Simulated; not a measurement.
# Layer-resolved density of states of RhI₃ monolayer

The density of states of RhI₃ monolayer, projected onto the atoms of each layer (PBE-D3(BJ), 6 × 6 k-points in the plane). Symbols along the top name the layers, the dashed line is the valence edge. The brightest or darkest 1 % of values share one colour.

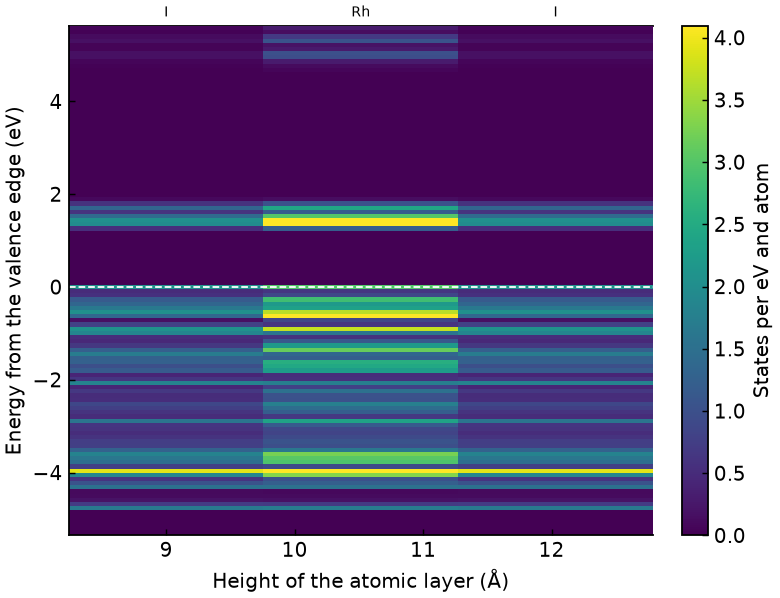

On this mesh of k-points the gap is 1.28 eV, and no layer has states in it. In the top 1 eV of the valence band the Rh layer at 10.5 Å has the most states per atom (2.38 per eV), in the lowest 1 eV of the conduction band the Rh layer at 10.5 Å (1.49). Spin–orbit coupling is left out. Whether such a sheet can be made isn't tested here.

Values given without a source come from calculations.

Cost of the run (SCF, bands and DOS, PBE-D3(BJ), RhI3, 8 atoms, k-mesh 6×6×1, cutoff 420 eV): 64 s of wall time on 4 threads of Arm Neoverse V1, shared host.
